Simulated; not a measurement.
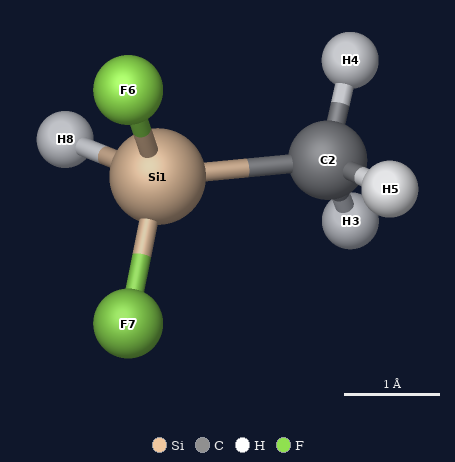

The structure as given in the input (ball-and-stick view, seen at a tilt; atoms are numbered from 1 in the order of the input). Bond lengths as drawn: C–H 1.11 Å, C–Si 1.86 Å, F–Si 1.63 Å and H–Si 1.50 Å.

## Run report: CH₄F₂Si, molecular dynamics (part 1 of 2)

The run: molecular dynamics of CH₄F₂Si. Method and program: RKS PBE-D4/def2-SVP.

It belongs to a series of runs on one base structure; here: dynamics from the start. Figures and captions count atoms from 1; the log counts them from 0 in places.

**The program's output**
```
Engine: dft, aarch64-unknown-linux-gnu
Functional definition: PBE
  parameter kappa = 0.804
  parameter beta = 0.06672455060314922
  exchange = pbe_x(kappa = kappa, mu = beta*pi^2/3)
  correlation = pbe_c(beta = beta)
882 factors; their error is unknown
mean field evaluation 1: about -14390.6822 eV, gradient 6.2e1 eV
mean field evaluation 2: about -14379.0795 eV, gradient 9.6e1 eV
mean field evaluation 4: about -14398.6565 eV, gradient 5.8e0 eV
mean field evaluation 8: about -14398.6719 eV, gradient 3.8e-2 eV
mean field -14398.67189374 eV, -529.1414323246 hartree, gradient 1.8e-5 eV, S^2 0.000000; 0 other end points of the search recorded, 0 dependent functions left out
the calculation of the forces begins
reference -14398.67192447 eV, -529.1414334540 hartree; 21, 21 occupied and 59, 59 virtual orbitals, 882 factors
md step     0: t =     0.00 fs  T =   437.5 K  F+E_penalty+E_count = -14398.79616114 eV  E_kin = 0.452410 eV  (24 SCF iters)
these checks for a lower state are left out or cut short: starts, cluster_reference, orbital_swaps, neighbouring_geometries, increment
882 factors; their error is unknown
mean field evaluation 16: about -14398.7201 eV, gradient 8.6e-1 eV
mean field -14398.66559043 eV, -529.1412006823 hartree, gradient 1.3e-5 eV, S^2 0.000000; 0 other end points of the search recorded, 0 dependent functions left out
the calculation of the forces begins
reference -14398.66562120 eV, -529.1412018131 hartree; 21, 21 occupied and 59, 59 virtual orbitals, 882 factors
md step     1: t =     0.50 fs  T =   436.6 K  F+E_penalty+E_count = -14398.79003595 eV  E_kin = 0.451483 eV  (28 SCF iters, 3 dispersion substeps)
[... from here on the SCF iterations and repeated set-up lines of each step are left out, up to the last step ...]
md step     2: t =     1.00 fs  T =   410.9 K  F+E_penalty+E_count = -14398.77338443 eV  E_kin = 0.424952 eV  (28 SCF iters, 3 dispersion substeps)
md step     3: t =     1.50 fs  T =   389.2 K  F+E_penalty+E_count = -14398.75015512 eV  E_kin = 0.402486 eV  (28 SCF iters, 3 dispersion substeps)
md step     4: t =     2.00 fs  T =   383.5 K  F+E_penalty+E_count = -14398.72384665 eV  E_kin = 0.396570 eV  (28 SCF iters, 3 dispersion substeps)
md step     5: t =     2.50 fs  T =   342.1 K  F+E_penalty+E_count = -14398.69758263 eV  E_kin = 0.353722 eV  (28 SCF iters, 3 dispersion substeps)
md step     6: t =     3.00 fs  T =   326.8 K  F+E_penalty+E_count = -14398.67526239 eV  E_kin = 0.337969 eV  (28 SCF iters, 3 dispersion substeps)
md step     7: t =     3.50 fs  T =   321.3 K  F+E_penalty+E_count = -14398.65750996 eV  E_kin = 0.332211 eV  (28 SCF iters, 3 dispersion substeps)
md step     8: t =     4.00 fs  T =   320.4 K  F+E_penalty+E_count = -14398.64250434 eV  E_kin = 0.331329 eV  (29 SCF iters, 3 dispersion substeps)
md step     9: t =     4.50 fs  T =   307.0 K  F+E_penalty+E_count = -14398.62974413 eV  E_kin = 0.317439 eV  (29 SCF iters, 3 dispersion substeps)
md step    10: t =     5.00 fs  T =   303.1 K  F+E_penalty+E_count = -14398.61863949 eV  E_kin = 0.313473 eV  (29 SCF iters, 3 dispersion substeps)
md step    11: t =     5.50 fs  T =   304.6 K  F+E_penalty+E_count = -14398.60740137 eV  E_kin = 0.315031 eV  (29 SCF iters, 3 dispersion substeps)
md step    12: t =     6.00 fs  T =   281.3 K  F+E_penalty+E_count = -14398.59611128 eV  E_kin = 0.290937 eV  (29 SCF iters, 3 dispersion substeps)
md step    13: t =     6.50 fs  T =   268.9 K  F+E_penalty+E_count = -14398.58595035 eV  E_kin = 0.278037 eV  (29 SCF iters, 3 dispersion substeps)
md step    14: t =     7.00 fs  T =   253.2 K  F+E_penalty+E_count = -14398.57731336 eV  E_kin = 0.261842 eV  (29 SCF iters, 3 dispersion substeps)
md step    15: t =     7.50 fs  T =   258.8 K  F+E_penalty+E_count = -14398.57155251 eV  E_kin = 0.267666 eV  (29 SCF iters, 3 dispersion substeps)
md step    16: t =     8.00 fs  T =   253.6 K  F+E_penalty+E_count = -14398.56852792 eV  E_kin = 0.262242 eV  (25 SCF iters, 3 dispersion substeps)
md step    17: t =     8.50 fs  T =   253.1 K  F+E_penalty+E_count = -14398.56655369 eV  E_kin = 0.261691 eV  (29 SCF iters, 3 dispersion substeps)
md step    18: t =     9.00 fs  T =   243.8 K  F+E_penalty+E_count = -14398.56458771 eV  E_kin = 0.252098 eV  (29 SCF iters, 3 dispersion substeps)
md step    19: t =     9.50 fs  T =   238.3 K  F+E_penalty+E_count = -14398.56196707 eV  E_kin = 0.246410 eV  (29 SCF iters, 3 dispersion substeps)
md step    20: t =    10.00 fs  T =   227.1 K  F+E_penalty+E_count = -14398.56013085 eV  E_kin = 0.234821 eV  (29 SCF iters, 3 dispersion substeps)
md step    21: t =    10.50 fs  T =   228.1 K  F+E_penalty+E_count = -14398.55862906 eV  E_kin = 0.235840 eV  (29 SCF iters, 3 dispersion substeps)
md step    22: t =    11.00 fs  T =   227.6 K  F+E_penalty+E_count = -14398.55811555 eV  E_kin = 0.235320 eV  (29 SCF iters, 3 dispersion substeps)
md step    23: t =    11.50 fs  T =   230.2 K  F+E_penalty+E_count = -14398.56148619 eV  E_kin = 0.238024 eV  (29 SCF iters, 3 dispersion substeps)
md step    24: t =    12.00 fs  T =   254.1 K  F+E_penalty+E_count = -14398.56956992 eV  E_kin = 0.262784 eV  (29 SCF iters, 3 dispersion substeps)
md step    25: t =    12.50 fs  T =   272.0 K  F+E_penalty+E_count = -14398.58152813 eV  E_kin = 0.281316 eV  (29 SCF iters, 3 dispersion substeps)
md step    26: t =    13.00 fs  T =   304.1 K  F+E_penalty+E_count = -14398.59626241 eV  E_kin = 0.314441 eV  (29 SCF iters, 3 dispersion substeps)
md step    27: t =    13.50 fs  T =   292.1 K  F+E_penalty+E_count = -14398.61351100 eV  E_kin = 0.302021 eV  (28 SCF iters, 3 dispersion substeps)
md step    28: t =    14.00 fs  T =   305.9 K  F+E_penalty+E_count = -14398.63049869 eV  E_kin = 0.316373 eV  (28 SCF iters, 3 dispersion substeps)
md step    29: t =    14.50 fs  T =   320.8 K  F+E_penalty+E_count = -14398.64228846 eV  E_kin = 0.331756 eV  (28 SCF iters, 3 dispersion substeps)
md step    30: t =    15.00 fs  T =   323.1 K  F+E_penalty+E_count = -14398.64572457 eV  E_kin = 0.334088 eV  (28 SCF iters, 3 dispersion substeps)
md step    31: t =    15.50 fs  T =   319.7 K  F+E_penalty+E_count = -14398.64063398 eV  E_kin = 0.330647 eV  (28 SCF iters, 3 dispersion substeps)
md step    32: t =    16.00 fs  T =   313.1 K  F+E_penalty+E_count = -14398.62979989 eV  E_kin = 0.323772 eV  (28 SCF iters, 3 dispersion substeps)
md step    33: t =    16.50 fs  T =   299.8 K  F+E_penalty+E_count = -14398.61625015 eV  E_kin = 0.309989 eV  (28 SCF iters, 3 dispersion substeps)
md step    34: t =    17.00 fs  T =   268.9 K  F+E_penalty+E_count = -14398.60203763 eV  E_kin = 0.278039 eV  (26 SCF iters, 3 dispersion substeps)
md step    35: t =    17.50 fs  T =   260.8 K  F+E_penalty+E_count = -14398.59007512 eV  E_kin = 0.269728 eV  (28 SCF iters, 3 dispersion substeps)
md step    36: t =    18.00 fs  T =   249.9 K  F+E_penalty+E_count = -14398.58231233 eV  E_kin = 0.258426 eV  (28 SCF iters, 3 dispersion substeps)
md step    37: t =    18.50 fs  T =   242.4 K  F+E_penalty+E_count = -14398.58049801 eV  E_kin = 0.250656 eV  (28 SCF iters, 3 dispersion substeps)
md step    38: t =    19.00 fs  T =   264.1 K  F+E_penalty+E_count = -14398.58302972 eV  E_kin = 0.273121 eV  (28 SCF iters, 3 dispersion substeps)
md step    39: t =    19.50 fs  T =   278.7 K  F+E_penalty+E_count = -14398.58784760 eV  E_kin = 0.288183 eV  (28 SCF iters, 3 dispersion substeps)
md step    40: t =    20.00 fs  T =   315.2 K  F+E_penalty+E_count = -14398.59427083 eV  E_kin = 0.325944 eV  (28 SCF iters, 3 dispersion substeps)
md step    41: t =    20.50 fs  T =   326.4 K  F+E_penalty+E_count = -14398.59936122 eV  E_kin = 0.337555 eV  (28 SCF iters, 3 dispersion substeps)
md step    42: t =    21.00 fs  T =   338.8 K  F+E_penalty+E_count = -14398.60106592 eV  E_kin = 0.350318 eV  (28 SCF iters, 3 dispersion substeps)
md step    43: t =    21.50 fs  T =   336.4 K  F+E_penalty+E_count = -14398.59985548 eV  E_kin = 0.347830 eV  (28 SCF iters, 3 dispersion substeps)
md step    44: t =    22.00 fs  T =   331.6 K  F+E_penalty+E_count = -14398.59738956 eV  E_kin = 0.342870 eV  (28 SCF iters, 3 dispersion substeps)
md step    45: t =    22.50 fs  T =   333.4 K  F+E_penalty+E_count = -14398.59638835 eV  E_kin = 0.344781 eV  (28 SCF iters, 3 dispersion substeps)
md step    46: t =    23.00 fs  T =   324.7 K  F+E_penalty+E_count = -14398.59748409 eV  E_kin = 0.335772 eV  (28 SCF iters, 3 dispersion substeps)
md step    47: t =    23.50 fs  T =   334.8 K  F+E_penalty+E_count = -14398.60081143 eV  E_kin = 0.346232 eV  (28 SCF iters, 3 dispersion substeps)
md step    48: t =    24.00 fs  T =   345.1 K  F+E_penalty+E_count = -14398.60473455 eV  E_kin = 0.356864 eV  (28 SCF iters, 3 dispersion substeps)
md step    49: t =    24.50 fs  T =   355.4 K  F+E_penalty+E_count = -14398.60613473 eV  E_kin = 0.367497 eV  (28 SCF iters, 3 dispersion substeps)
md step    50: t =    25.00 fs  T =   332.4 K  F+E_penalty+E_count = -14398.60278816 eV  E_kin = 0.343693 eV  (28 SCF iters, 3 dispersion substeps)
md step    51: t =    25.50 fs  T =   322.2 K  F+E_penalty+E_count = -14398.59501493 eV  E_kin = 0.333226 eV  (28 SCF iters, 3 dispersion substeps)
md step    52: t =    26.00 fs  T =   311.7 K  F+E_penalty+E_count = -14398.58302847 eV  E_kin = 0.322353 eV  (28 SCF iters, 3 dispersion substeps)
md step    53: t =    26.50 fs  T =   296.0 K  F+E_penalty+E_count = -14398.56949512 eV  E_kin = 0.306125 eV  (25 SCF iters, 3 dispersion substeps)
md step    54: t =    27.00 fs  T =   277.4 K  F+E_penalty+E_count = -14398.55613171 eV  E_kin = 0.286864 eV  (28 SCF iters, 3 dispersion substeps)
md step    55: t =    27.50 fs  T =   264.1 K  F+E_penalty+E_count = -14398.54507116 eV  E_kin = 0.273073 eV  (28 SCF iters, 3 dispersion substeps)
md step    56: t =    28.00 fs  T =   270.5 K  F+E_penalty+E_count = -14398.53870393 eV  E_kin = 0.279725 eV  (28 SCF iters, 3 dispersion substeps)
md step    57: t =    28.50 fs  T =   272.7 K  F+E_penalty+E_count = -14398.53937760 eV  E_kin = 0.281989 eV  (28 SCF iters, 3 dispersion substeps)
md step    58: t =    29.00 fs  T =   279.5 K  F+E_penalty+E_count = -14398.54746919 eV  E_kin = 0.289009 eV  (28 SCF iters, 3 dispersion substeps)
md step    59: t =    29.50 fs  T =   287.4 K  F+E_penalty+E_count = -14398.55986498 eV  E_kin = 0.297240 eV  (28 SCF iters, 3 dispersion substeps)
md step    60: t =    30.00 fs  T =   313.3 K  F+E_penalty+E_count = -14398.57448324 eV  E_kin = 0.324005 eV  (28 SCF iters, 3 dispersion substeps)
md step    61: t =    30.50 fs  T =   336.0 K  F+E_penalty+E_count = -14398.58825961 eV  E_kin = 0.347486 eV  (28 SCF iters, 3 dispersion substeps)
md step    62: t =    31.00 fs  T =   348.4 K  F+E_penalty+E_count = -14398.59785279 eV  E_kin = 0.360300 eV  (28 SCF iters, 3 dispersion substeps)
md step    63: t =    31.50 fs  T =   359.3 K  F+E_penalty+E_count = -14398.59995143 eV  E_kin = 0.371578 eV  (28 SCF iters, 3 dispersion substeps)
md step    64: t =    32.00 fs  T =   351.0 K  F+E_penalty+E_count = -14398.59429551 eV  E_kin = 0.362917 eV  (28 SCF iters, 3 dispersion substeps)
md step    65: t =    32.50 fs  T =   332.2 K  F+E_penalty+E_count = -14398.58339402 eV  E_kin = 0.343522 eV  (28 SCF iters, 3 dispersion substeps)
md step    66: t =    33.00 fs  T =   322.4 K  F+E_penalty+E_count = -14398.56878468 eV  E_kin = 0.333345 eV  (28 SCF iters, 3 dispersion substeps)
md step    67: t =    33.50 fs  T =   298.4 K  F+E_penalty+E_count = -14398.55427621 eV  E_kin = 0.308573 eV  (28 SCF iters, 3 dispersion substeps)
md step    68: t =    34.00 fs  T =   296.2 K  F+E_penalty+E_count = -14398.54639958 eV  E_kin = 0.306314 eV  (28 SCF iters, 3 dispersion substeps)
md step    69: t =    34.50 fs  T =   297.6 K  F+E_penalty+E_count = -14398.54578729 eV  E_kin = 0.307787 eV  (28 SCF iters, 3 dispersion substeps)
md step    70: t =    35.00 fs  T =   320.4 K  F+E_penalty+E_count = -14398.55160590 eV  E_kin = 0.331282 eV  (29 SCF iters, 3 dispersion substeps)
md step    71: t =    35.50 fs  T =   333.6 K  F+E_penalty+E_count = -14398.56325045 eV  E_kin = 0.344953 eV  (26 SCF iters, 3 dispersion substeps)
md step    72: t =    36.00 fs  T =   358.0 K  F+E_penalty+E_count = -14398.57690005 eV  E_kin = 0.370185 eV  (29 SCF iters, 3 dispersion substeps)
md step    73: t =    36.50 fs  T =   372.2 K  F+E_penalty+E_count = -14398.58767349 eV  E_kin = 0.384879 eV  (29 SCF iters, 3 dispersion substeps)
md step    74: t =    37.00 fs  T =   379.7 K  F+E_penalty+E_count = -14398.59224867 eV  E_kin = 0.392610 eV  (29 SCF iters, 3 dispersion substeps)
md step    75: t =    37.50 fs  T =   357.4 K  F+E_penalty+E_count = -14398.58852256 eV  E_kin = 0.369567 eV  (29 SCF iters, 3 dispersion substeps)
md step    76: t =    38.00 fs  T =   372.7 K  F+E_penalty+E_count = -14398.57581843 eV  E_kin = 0.385380 eV  (29 SCF iters, 3 dispersion substeps)
md step    77: t =    38.50 fs  T =   358.5 K  F+E_penalty+E_count = -14398.55563280 eV  E_kin = 0.370716 eV  (29 SCF iters, 3 dispersion substeps)
md step    78: t =    39.00 fs  T =   324.5 K  F+E_penalty+E_count = -14398.52945310 eV  E_kin = 0.335576 eV  (29 SCF iters, 3 dispersion substeps)
md step    79: t =    39.50 fs  T =   294.3 K  F+E_penalty+E_count = -14398.50032957 eV  E_kin = 0.304372 eV  (29 SCF iters, 3 dispersion substeps)
md step    80: t =    40.00 fs  T =   259.9 K  F+E_penalty+E_count = -14398.47518006 eV  E_kin = 0.268771 eV  (29 SCF iters, 3 dispersion substeps)
md step    81: t =    40.50 fs  T =   240.2 K  F+E_penalty+E_count = -14398.45710577 eV  E_kin = 0.248421 eV  (29 SCF iters, 3 dispersion substeps)
md step    82: t =    41.00 fs  T =   228.2 K  F+E_penalty+E_count = -14398.44590473 eV  E_kin = 0.236019 eV  (29 SCF iters, 3 dispersion substeps)
md step    83: t =    41.50 fs  T =   236.6 K  F+E_penalty+E_count = -14398.44473073 eV  E_kin = 0.244617 eV  (29 SCF iters, 3 dispersion substeps)
md step    84: t =    42.00 fs  T =   249.2 K  F+E_penalty+E_count = -14398.45272533 eV  E_kin = 0.257695 eV  (29 SCF iters, 3 dispersion substeps)
md step    85: t =    42.50 fs  T =   275.6 K  F+E_penalty+E_count = -14398.46678893 eV  E_kin = 0.285022 eV  (29 SCF iters, 3 dispersion substeps)
md step    86: t =    43.00 fs  T =   278.1 K  F+E_penalty+E_count = -14398.48299775 eV  E_kin = 0.287596 eV  (29 SCF iters, 3 dispersion substeps)
md step    87: t =    43.50 fs  T =   283.7 K  F+E_penalty+E_count = -14398.49628701 eV  E_kin = 0.293368 eV  (29 SCF iters, 3 dispersion substeps)
md step    88: t =    44.00 fs  T =   291.3 K  F+E_penalty+E_count = -14398.50494217 eV  E_kin = 0.301244 eV  (29 SCF iters, 3 dispersion substeps)
md step    89: t =    44.50 fs  T =   304.7 K  F+E_penalty+E_count = -14398.51046803 eV  E_kin = 0.315056 eV  (25 SCF iters, 3 dispersion substeps)
md step    90: t =    45.00 fs  T =   300.6 K  F+E_penalty+E_count = -14398.51417040 eV  E_kin = 0.310847 eV  (29 SCF iters, 3 dispersion substeps)
md step    91: t =    45.50 fs  T =   294.1 K  F+E_penalty+E_count = -14398.51753156 eV  E_kin = 0.304141 eV  (29 SCF iters, 3 dispersion substeps)
md step    92: t =    46.00 fs  T =   294.9 K  F+E_penalty+E_count = -14398.52393266 eV  E_kin = 0.304977 eV  (29 SCF iters, 3 dispersion substeps)
md step    93: t =    46.50 fs  T =   300.0 K  F+E_penalty+E_count = -14398.53367939 eV  E_kin = 0.310222 eV  (29 SCF iters, 3 dispersion substeps)
md step    94: t =    47.00 fs  T =   309.7 K  F+E_penalty+E_count = -14398.54414449 eV  E_kin = 0.320204 eV  (29 SCF iters, 3 dispersion substeps)
md step    95: t =    47.50 fs  T =   307.4 K  F+E_penalty+E_count = -14398.55384888 eV  E_kin = 0.317896 eV  (29 SCF iters, 3 dispersion substeps)
md step    96: t =    48.00 fs  T =   336.0 K  F+E_penalty+E_count = -14398.56089026 eV  E_kin = 0.347488 eV  (29 SCF iters, 3 dispersion substeps)
md step    97: t =    48.50 fs  T =   360.2 K  F+E_penalty+E_count = -14398.56460475 eV  E_kin = 0.372465 eV  (29 SCF iters, 3 dispersion substeps)
md step    98: t =    49.00 fs  T =   373.7 K  F+E_penalty+E_count = -14398.56517295 eV  E_kin = 0.386395 eV  (29 SCF iters, 3 dispersion substeps)
md step    99: t =    49.50 fs  T =   391.4 K  F+E_penalty+E_count = -14398.56341470 eV  E_kin = 0.404691 eV  (29 SCF iters, 3 dispersion substeps)
these checks for a lower state are left out or cut short: starts, cluster_reference, orbital_swaps, neighbouring_geometries, increment
882 factors; their error is unknown
mean field evaluation 800: about -14398.4363 eV, gradient 5.1e-4 eV
mean field -14398.43632562 eV, -529.1327753560 hartree, gradient 2.4e-5 eV, S^2 0.000000; 0 other end points of the search recorded, 0 dependent functions left out
the calculation of the forces begins
reference -14398.43635591 eV, -529.1327764691 hartree; 21, 21 occupied and 59, 59 virtual orbitals, 882 factors
882 factors; their error is unknown
mean field -14398.43632562 eV, -529.1327753560 hartree, gradient 2.4e-5 eV, S^2 0.000000; 1 other end points of the search recorded, 0 dependent functions left out
the calculation of the forces begins
reference -14398.43635591 eV, -529.1327764691 hartree; 21, 21 occupied and 59, 59 virtual orbitals, 882 factors
md step   100: t =    50.00 fs  T =   392.6 K  F+E_penalty+E_count = -14398.56158789 eV  E_kin = 0.405958 eV  (25 SCF iters, 3 dispersion substeps)
```

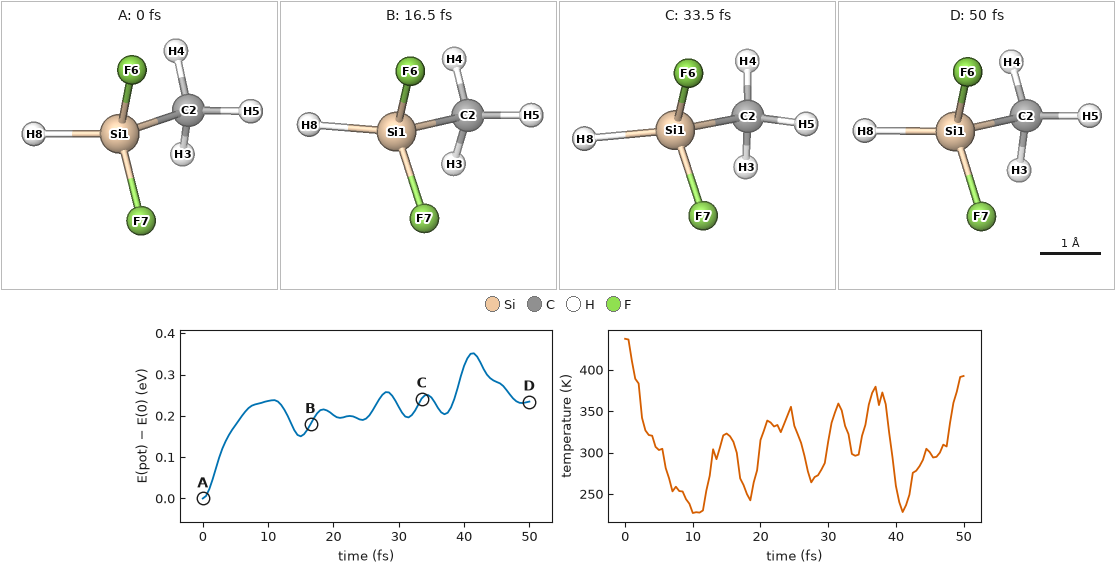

Frames of the molecular dynamics (ball-and-stick, seen at a tilt) above the curves, on which the letters mark them. The trajectory kept here has 101 frames over 50 fs. The temperature starts at 438 K, ranges from 227 to 438 K and averages 313 K over the second half. The potential energy ends 0.235 eV above its first value. After an unweighted best fit of the last frame on the first, the root-mean-square displacement is 0.13 Å.

```
Total energy: -14398.56161817 eV, -529.1373797723 hartree
Atom 0 at     0.041230    -0.062422     0.036834 Å, force     1.519394    -0.244686    -1.231753 eV/Å
Atom 1 at    -0.319144     0.021260     1.844492 Å, force    -0.208265     0.266946     0.499007 eV/Å
Atom 2 at    -1.437489     0.217396     1.897497 Å, force     0.753581    -0.161285     0.119000 eV/Å
Atom 3 at    -0.096165    -0.949880     2.360839 Å, force    -0.028002     0.570004     0.040144 eV/Å
Atom 4 at     0.219813     0.921531     2.305902 Å, force    -0.466977    -1.031908    -0.318926 eV/Å
Atom 5 at     1.681868     0.042085    -0.384930 Å, force    -1.574035    -0.446024     0.644894 eV/Å
Atom 6 at    -0.506565     1.358376    -0.526875 Å, force    -0.407863     0.205580    -0.355078 eV/Å
Atom 7 at    -0.571554    -1.263580    -0.763439 Å, force     0.412168     0.841374     0.602712 eV/Å
Dipole moment:    -0.265418    -0.255565     0.390001 e Å
```

The PBE-D4/def2-SVP dynamics run behind this (8 atoms in its input) took 5.3 min of wall time on one thread of Arm Neoverse N1, with a peak memory of 0.13 GiB. Launch command: `dft run input.yaml --threads 1 --pin off --max-ram 2048MiB --backend cpu --events-out ev --progress --plain --runs-dir out`. The host was shared with other jobs. The program was a development build.
